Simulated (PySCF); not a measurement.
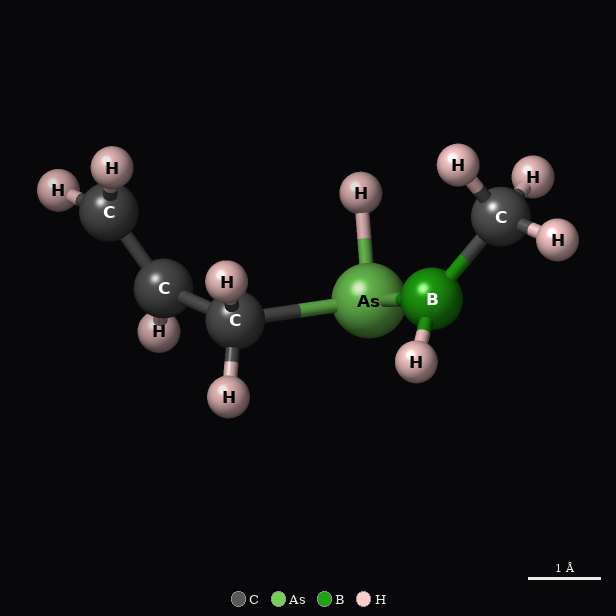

Computed geometry: GFN2-xTB optimisation. No frequency run is at hand to confirm it as a minimum.

> What is the molecular formula?

C₄H₁₀AsB, 16 atoms: 4 carbon, 10 hydrogen, 1 arsenic and 1 boron.

> Which point group does it belong to?

C1.

> Give a SMILES string for it.

C=CC[AsH]BC

More results for the same structure follow; atom numbers are the same in all pictures, views and colours differ.

## Quadrupole coupling

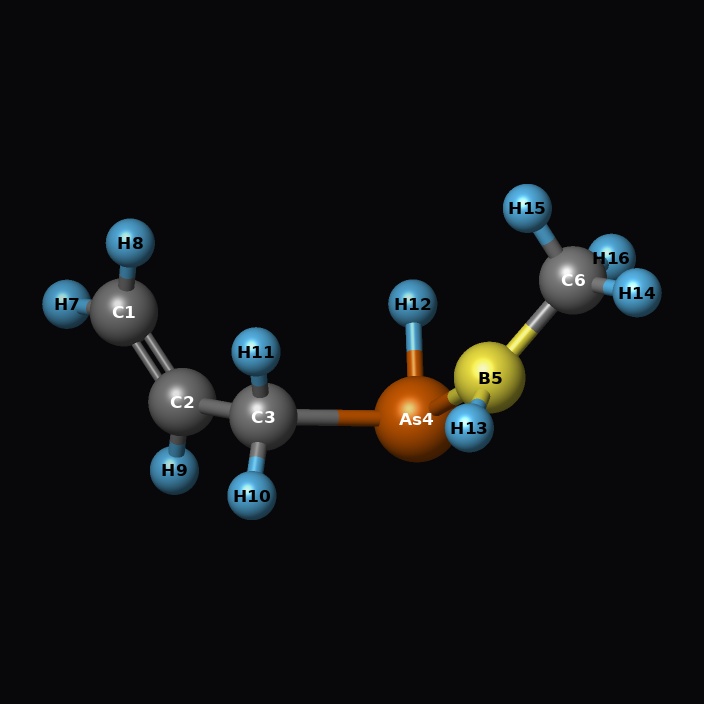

No frequency run is at hand to confirm it as a minimum. Electric field gradients from the ground-state density, B3LYP/pcJ-1 (pcSseg-1 on As) (PySCF 2.14.0), non-relativistic apart from any core potentials.

Give the largest field-gradient component, the quadrupole coupling constant and the asymmetry for 75As at As4 (Q = 314 mb), 11B at B5 (Q = 40.59 mb), 2H at H7 (Q = 2.86 mb), 2H at H8 (Q = 2.86 mb).

| atom | V_zz (a.u.) | e²qQ/h (MHz) | η |
| --- | --- | --- | --- |
| As4 | −2.700 | −199.2 | 0.61 |
| B5 | 0.556 | 5.30 | 0.18 |
| H7 | 0.327 | 0.220 | 0.06 |
| H8 | 0.324 | 0.217 | 0.07 |

## Spin–spin coupling

No frequency run is at hand to confirm it as a minimum. Level of theory: B3LYP/pcJ-1 (pcSseg-1 on As) indirect spin-spin coupling, non-relativistic, gas phase (PySCF 2.14.0). Isotopes: 11B, 13C, 1H.

Give the spin–spin coupling constants of these pairs, with the number of bonds between them: B5/H13, B5/C6, B5/H15, B5/H14, B5/H12, B5/H16, C2/B5, B5/H11.

```json
{"pair": "B5, H13", "bonds apart": "1", "J (Hz)": "137.2"}
{"pair": "B5, C6", "bonds apart": "1", "J (Hz)": "48.7"}
{"pair": "B5, H15", "bonds apart": "2", "J (Hz)": "−3.8"}
{"pair": "B5, H14", "bonds apart": "2", "J (Hz)": "−4.5"}
{"pair": "B5, H12", "bonds apart": "2", "J (Hz)": "−3.6"}
{"pair": "B5, H16", "bonds apart": "2", "J (Hz)": "−5.7"}
{"pair": "C2, B5", "bonds apart": "3", "J (Hz)": "4.1"}
{"pair": "B5, H11", "bonds apart": "3", "J (Hz)": "3.5"}
```

## Electronic properties

No frequency run is at hand to confirm it as a minimum. Level of theory: B3LYP/pcJ-1 (pcSseg-1 on As), gas phase (PySCF 2.14.0).

> Give the dipole moment at this level.

0.88 D.

> Give the LUMO energy (Kohn–Sham orbital) at this level.

−1.63 eV.

> Estimate the HOMO energy (Kohn–Sham orbital).

−6.74 eV.

The geometry is semi-empirical. Around As, B such bond lengths and angles can be off by a tenth of an ångström or more and by several degrees, and values that hang on the shape move with them.

The PySCF run behind this (16 atoms in its input) took 73 s of wall time on one thread (processor not recorded).
